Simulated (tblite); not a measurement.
# Run report: C$_{4}$H$_{9}$AlF$_{2}$O, frequency calculation

- system: C$_{4}$H$_{9}$AlF$_{2}$O
- method: GFN2-xTB harmonic vibrations, gas phase (tblite 0.8.0)

It belongs to a series of runs on one base structure; here: constitutional isomer.

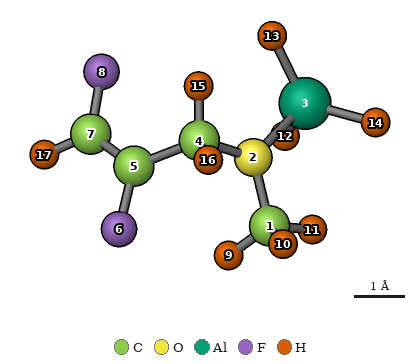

The structure as given in the input (ball-and-stick view, seen at a tilt; atoms are numbered from 1 in the order of the input). Sticks mark near contacts.

The input
```
{"job": {"kind": "ir", "xc": "GFN2-xTB", "basis": "xTB"}, "charge": 0, "multiplicity": 1}
C      0.899441    -1.340548    -0.711784
O      0.701537    -0.236657     0.147580
Al     1.997242     1.123394    -0.022338
C     -0.457225    -0.293367     0.956545
C     -1.725449    -0.176646     0.163189
F     -2.195257    -1.341568    -0.337300
C     -2.404249     0.930799    -0.101480
F     -2.016260     2.108012     0.372731
H      0.094593    -1.431006    -1.443914
H      0.984143    -2.265894    -0.136021
H      1.839030    -1.143561    -1.230039
H      1.741021     1.496531    -1.533346
H      1.409956     2.033646     1.119328
H      3.271690     0.245358     0.279840
H     -0.369990     0.562669     1.631088
H     -0.467918    -1.231637     1.525957
H     -3.309303     0.972504    -0.689945
```

The first line tells a small driver script what to run in tblite; the rest is the geometry in Å.

Command:
```bash
OMP_NUM_THREADS=1 python <driver script> task.json out
```

The program's output
```
mode    cm-1     km/mol
  1      22.9      1.60
  2      38.6      3.82
  3     109.2      0.56
  4     147.3      2.50
  5     172.2      0.50
  6     193.4      4.81
  7     206.3      0.43
  8     275.9      1.32
  9     296.6      9.37
 10     306.8     16.73
 11     398.1      7.86
 12     428.9      3.94
 13     477.1     19.79
 14     504.8     15.21
 15     537.8      3.63
 16     620.5     15.34
 17     771.4    238.13
 18     776.0    420.47
 19     788.2    469.98
 20     799.7    135.48
 21     861.3     25.25
 22     932.2     14.51
 23     970.8     29.42
 24    1090.8     88.16
 25    1122.0     28.07
 26    1131.9     13.51
 27    1146.6     55.28
 28    1186.1    160.24
 29    1246.5     47.79
 30    1259.9      8.40
 31    1312.8      5.94
 32    1395.5     13.56
 33    1406.8      8.15
 34    1447.3      8.13
 35    1465.8      6.44
 36    1636.0    445.65
 37    1648.8    133.69
 38    1653.7    311.63
 39    1734.6      5.98
 40    2920.3     14.60
 41    2969.1     15.80
 42    2973.0      3.93
 43    2986.5     10.86
 44    2996.7      4.39
 45    3089.1      6.91
```

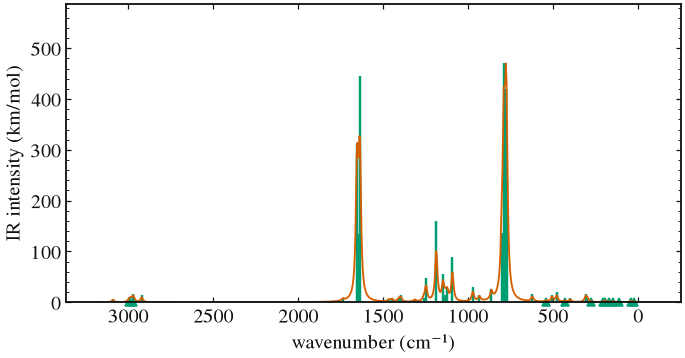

Harmonic infrared spectrum, unscaled: sticks (degenerate modes added up, dark ones marked on the axis) with a Lorentzian envelope of 16 cm⁻¹ full width, scaled to the tallest stick. 45 modes from 23 to 3089 cm⁻¹, none imaginary. The strongest line is at 788 cm⁻¹ (470 km/mol).

Key numbers

- outcome: converged
- total energy: −755.1272 eV
- zero-point energy: 72.1300 kcal/mol
- hardware: 1 CPU thread, shared host
- peak memory: 0.18 GiB

Cost: the GFN2-xTB harmonic vibrations run behind this (17 atoms in its input) needed 0.5 s (wall time) on one thread of Arm Neoverse V2. The machine was shared with other jobs.
